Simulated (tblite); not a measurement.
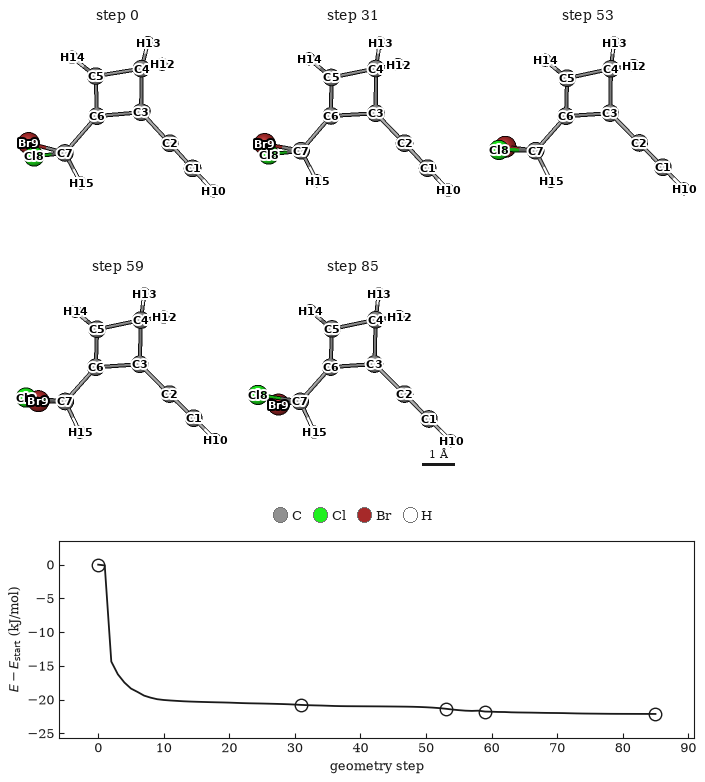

Frames of a relaxation of C₇H₆BrCl, marked on the history of the run. Style: ball-and-stick. Shown face on.

Theory: GFN2-xTB geometry optimisation, gas phase in tblite 0.8.0. 

Q: Describe the path.

A: After 85 geometry steps the energy has fallen by 22.1 kJ/mol. The atom that moves furthest after the best rigid fit is the Br atom (0.64 Å). Largest moves by element: Br 0.64 Å, Cl 0.61 Å, H 0.40 Å, C 0.18 Å. Near-neighbour distances that change, for instance: C–C 1.559 → 1.467 Å, Br–C 1.947 → 1.996 Å, C–C 1.534 → 1.561 Å, C–H 1.075 → 1.049 Å. Among the angles between lasting bonds that change: Br–C–H 107.5° → 104.1°, C–C–C 112.8° → 115.8°, H–C–H 106.8° → 109.8°. Among other motions, torsion angles change about C–C by about 25°. Cost: 0.74 s on 1 thread of Arm Neoverse V1 (shared host). From step 0 to 31: an H atom moves most (0.16 Å), energy −20.8 kJ/mol. From step 31 to 53: Cl and Br atoms move most (0.23 Å), energy −0.57 kJ/mol. From step 53 to 59: Cl and Br atoms move most (0.16 Å), energy −0.42 kJ/mol. From step 59 to 85: the Br atom moves most (0.20 Å), energy −0.35 kJ/mol.

```
step  E − E(0), kJ/mol
   0              0.00
   1             -0.12
   2            -14.36
   3            -16.25
   4            -17.47
   5            -18.36
   6            -18.86
   7            -19.41
   8            -19.71
   9            -19.94
  10            -20.05
  14            -20.29
  18            -20.40
  22            -20.52
  26            -20.60
  30            -20.73
  34            -20.87
  38            -20.97
  42            -21.00
  46            -21.03
  49            -21.09
  53            -21.35
  57            -21.67
  61            -21.83
  65            -21.91
  69            -21.98
  73            -22.05
  77            -22.09
  81            -22.11
  85            -22.12
```
